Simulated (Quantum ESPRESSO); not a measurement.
# The band structure of arsenene, 1 layer

Arsenene, 1 layer; a = 3.610 Å in the plane. The plot shows bands taken from a PBE calculation by Quantum ESPRESSO. Dots are the computed points. Zero is the top of the valence band.

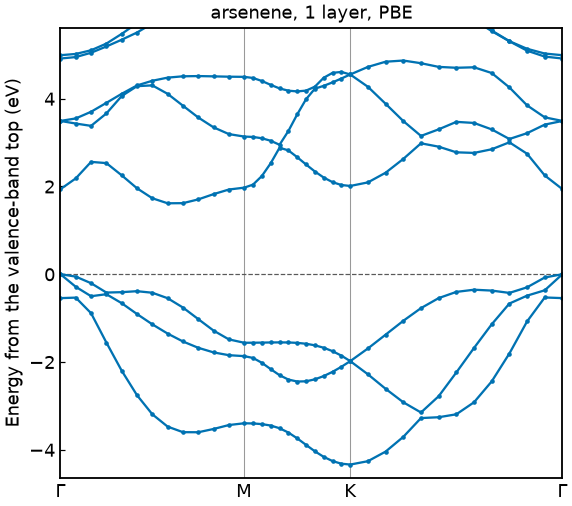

On the lines shown, the highest filled state is at Γ, the lowest empty one between M and Γ (about 42 % of the way from M). The gap between them is 1.62 eV and indirect; the smallest vertical gap is 1.94 eV, at Γ. The top valence bands (3 of them) reach down to −4.3 eV. Gaps from PBE tend to fall short of measured ones, often by a third or more. The run leaves out spin–orbit coupling, which splits some of these bands by up to a few tenths of an eV.

| point | highest filled (eV) | lowest empty (eV) | difference (eV) |
| --- | --- | --- | --- |
| Γ | 0.00 | 1.94 | 1.94 |
| M | −1.56 | 1.97 | 3.53 |
| K | −1.98 | 2.01 | 3.99 |

Measured cost of this study's runs, whether or not they are used above (Quantum ESPRESSO's pw.x, PBE, As, 2 atoms, cutoff 40 Ry), all on 4 MPI ranks of Intel Xeon 6975P-C (Granite Rapids), shared host:

| run | k-mesh | wall time |
| --- | --- | --- |
| SCF | 12×12×1 | 6.2 s |
| bands at fixed density | – | 8.2 s |

Each time is that of one step. Some steps read the files of earlier runs, which need not all be listed here.

[This study's Quantum ESPRESSO runs used version 7.5.]
